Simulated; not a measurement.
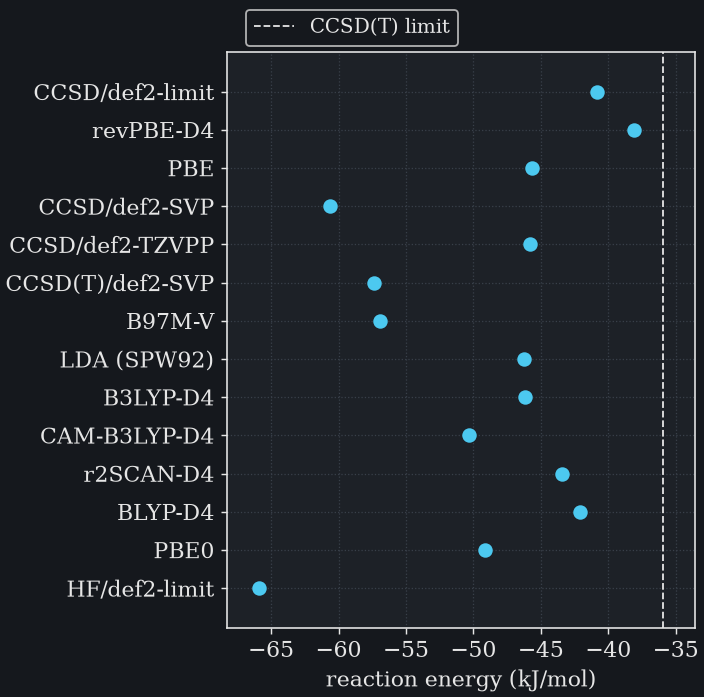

Electronic reaction energy of CH₆BNSn ([CH3][SnH]1[BH][NH]1) + H₂ ([H][H]) → BSnNH₄ ([BH]1[NH][SnH2]1) + CH₄ (C) (SMILES in brackets) at several levels (functionals in def2-TZVPP unless a basis is named), isolated molecules at PBE0-D4 triple-zeta geometries, minima by their frequencies, no zero-point or thermal terms. The line is frozen-core CCSD(T) at the basis limit (MP2 extrapolated from triple and quadruple zeta, plus CCSD(T) less MP2 in a smaller set). No dispersion term is added to PBE and PBE0. The distance of CCSD/def2-SVP, CCSD/def2-TZVPP and CCSD(T)/def2-SVP to the limit includes basis error. Core potentials past Kr. The limit lies 5.0 kJ/mol from CCSD(T)/def2-TZVPP, so the line itself is uncertain by a part of that.

What range do the values span, the line included?

Answer. From −65.9 kJ/mol (HF/def2-limit) to −35.9 kJ/mol (CCSD(T) limit).

Which level comes closest to the line (CCSD(T) limit), and which misses most?

Answer. Closest revPBE-D4 (−38.1 kJ/mol), against −35.9 kJ/mol; farthest HF/def2-limit (−65.9 kJ/mol).

Caveats: outer-core shells are correlated without core-valence functions, which makes the correlated values less sure; spin-orbit coupling is left out, and with Sn it can shift these values.
